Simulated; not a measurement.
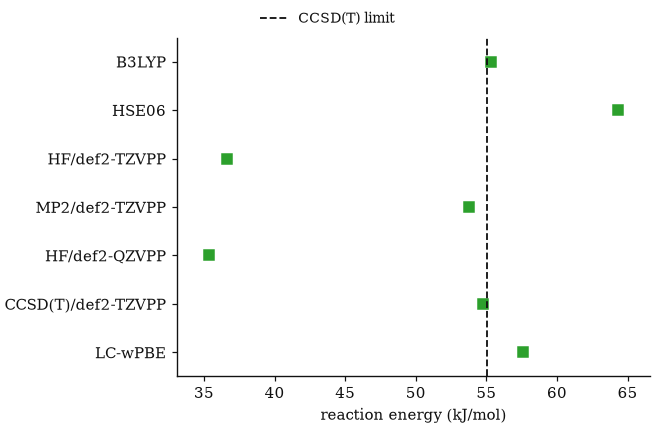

Electronic reaction energy of CH₆BP (CBP) + SiNH₄F (N[SiH2]F) → SiPNH₅F (F[SiH2]NP) + CH₅B (BC) (SMILES in brackets) at several levels (functionals in def2-TZVPP unless a basis is named), isolated molecules at PBE0-D4 triple-zeta geometries, minima by their frequencies, no zero-point or thermal terms. The line is frozen-core CCSD(T) at the basis limit (MP2 extrapolated from triple and quadruple zeta, plus CCSD(T) less MP2 in a smaller set). The distance of MP2/def2-TZVPP and CCSD(T)/def2-TZVPP to the limit includes basis error.

Question: What range do the values span, the line included?

Answer: From 35.4 kJ/mol (HF/def2-QZVPP) to 64.3 kJ/mol (HSE06).

Question: Give the values.

Answer:
```tsv
level	kJ/mol	less CCSD(T) limit
B3LYP	55.3	0.2
HSE06	64.3	9.2
HF/def2-TZVPP	36.6	−18.5
MP2/def2-TZVPP	53.8	−1.3
HF/def2-QZVPP	35.4	−19.7
CCSD(T)/def2-TZVPP	54.7	−0.3
LC-wPBE	57.6	2.5
CCSD(T) limit	55.1	0.0
```

Note: one conformer of each flexible molecule.
